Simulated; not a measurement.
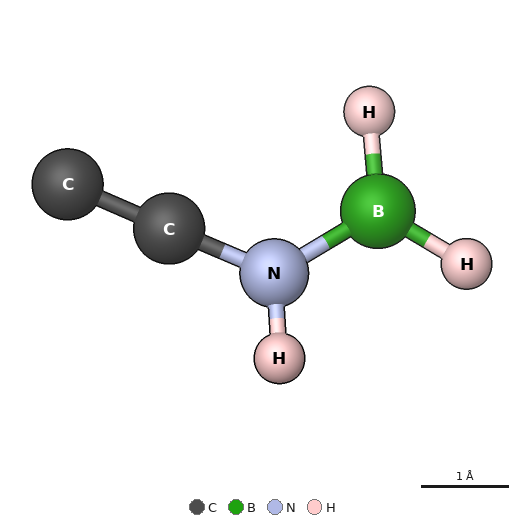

The picture shows a molecular structure as a ball-and-stick model.

Charge 0, doublet. The geometry was computed by an optimisation with PBE0-D4/def2-TZVP. No frequency run is at hand to confirm it as a minimum.

> What is the molecular formula?

C2H3BN, 7 atoms: 2 carbon, 3 hydrogen, 1 boron and 1 nitrogen.

> How many sets of symmetry-equivalent atoms are there?

7: 1 C, 1 C, 1 B, 1 N, 1 H, 1 H, 1 H.

> Which point group does it belong to?

Cs.

> How many bonds of each kind are drawn?

2 B–H, 1 C–C, 1 N–H, 1 B–N, 1 C–N. Sticks follow a distance rule.

More results for the same structure follow; atom numbers are the same in all pictures, views and colours differ.

**Geometry**

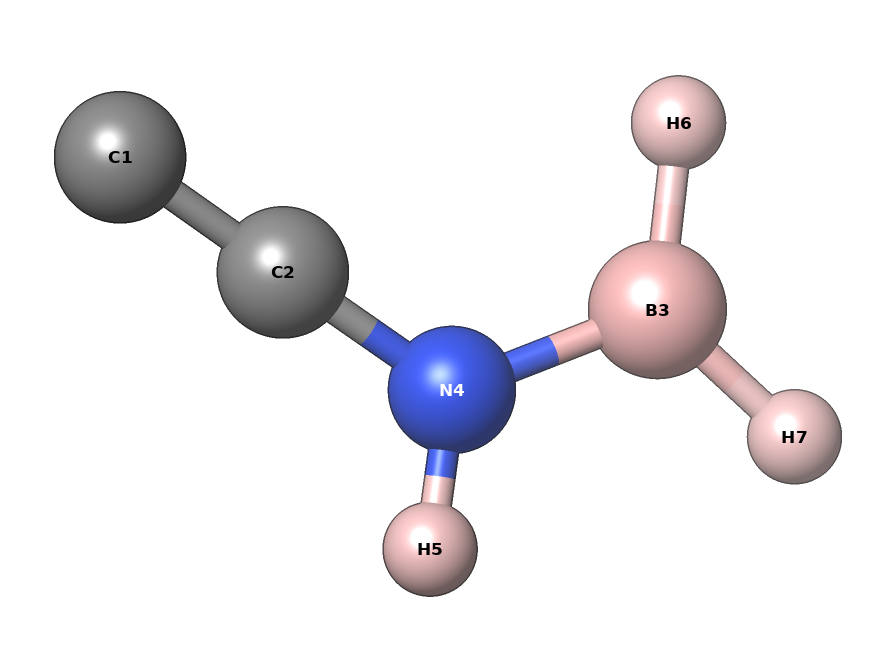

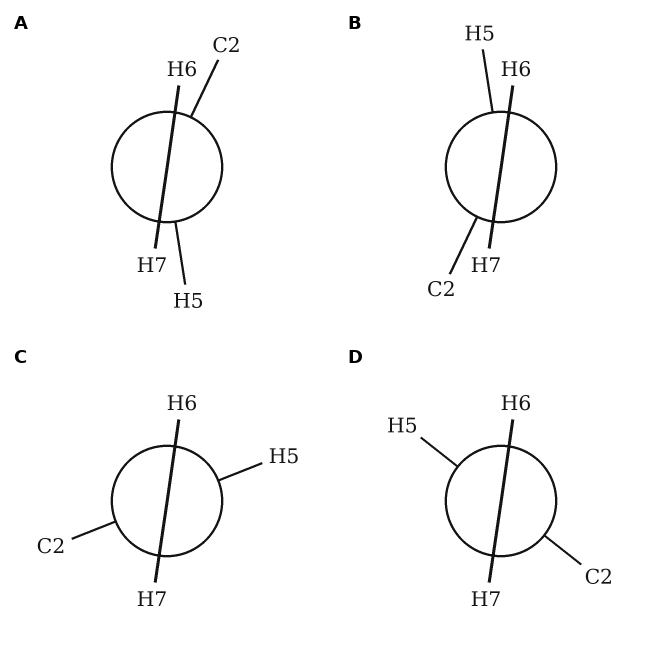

Depth is shown by fading: the farther an atom, the more it takes the colour of the background. Bonds that would overlap in a projection are set slightly apart. No frequency run is at hand to confirm it as a minimum.

> Which Newman projection shows the view along B3–N4, with B3 in front?

A. The torsion angle H6–B3–N4–C2 is 0°, synperiplanar (eclipsed).

**Electronic properties**

No frequency run is at hand to confirm it as a minimum. Properties computed with UKS PBE-D4/def2-TZVPP.

> Give the ⟨S²⟩ of the determinant at this level.

0.752.

> What is the dispersion correction?

−10.3 kJ/mol.

**Dipole moment**

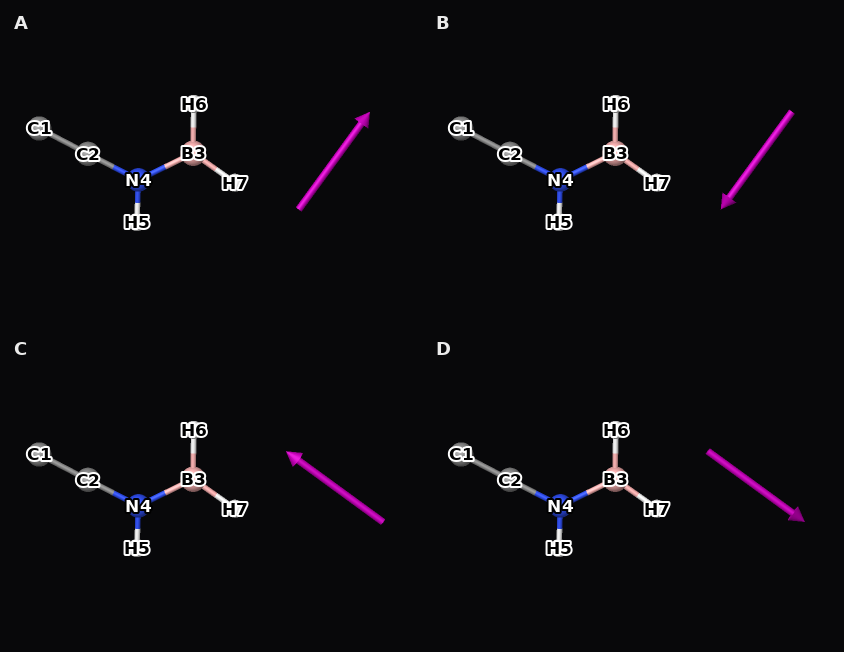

The same molecule four times, each with an arrow. No frequency run is at hand to confirm it as a minimum. Level of theory: UKS PBE0-D4/def2-TZVP.

> Which arrow points along the dipole moment, from the negative to the positive end?

D. The dipole moment is 4.78 D; it points from the side of C1 to the side of H7 (the outermost atoms at the two ends).

**Charges**

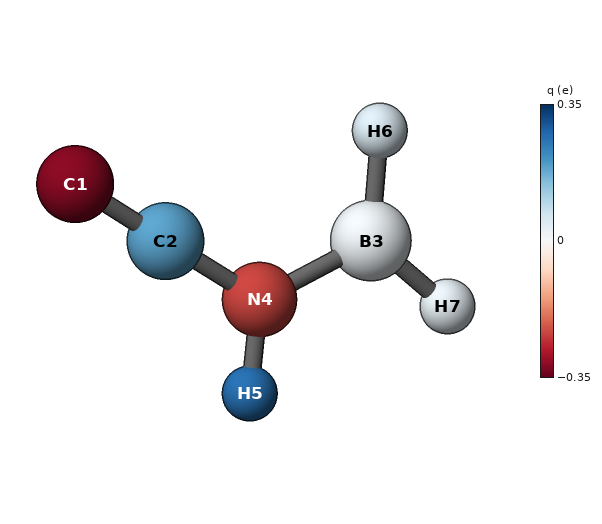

Atoms are coloured by their Mulliken charges. No frequency run is at hand to confirm it as a minimum. Level of theory: UKS PBE0-D4/def2-TZVP.

Give the Mulliken charges atom by atom.

```
atom  value (e)
  C1      −0.32
  C2       0.19
  B3       0.02
  N4      −0.23
  H5       0.26
  H6       0.05
  H7       0.03
```

Mulliken values depend strongly on the basis set and can even reverse the polarity of a bond.

Wall times with 7 atoms in the input: PBE-D4/def2-TZVPP, 8 s; PBE0-D4/def2-TZVP, 50 s. They ran on 2 threads of Arm Neoverse V1. Launch command: `dft run in.yaml --threads 2 --pin off --events-out ev --progress --plain --max-ram 4352MiB`. The times give a sense of scale, and aren't a controlled comparison. The hosts were shared with other jobs. The program was a development build.
